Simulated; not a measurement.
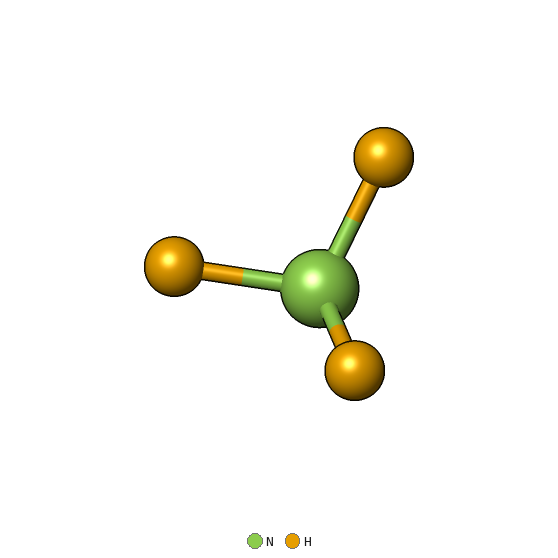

Sticks follow a distance rule. Harmonic vibrations computed with RKS PBE0-D4/def2-TZVP at a stationary point of the same level.

Question: How many imaginary frequencies does it have?

Answer: A minimum: no imaginary frequency, and the lowest mode lies at 1031 cm⁻¹.

Question: List the wavenumbers.

Answer: 6 modes: 1031, 1670, 1670, 3502, 3631, 3631 cm⁻¹.

The PBE0-D4/def2-TZVP vibrational analysis behind this (4 atoms in its input) took 11 s on 4 threads of AMD EPYC. The host was shared, and the program was a development build.
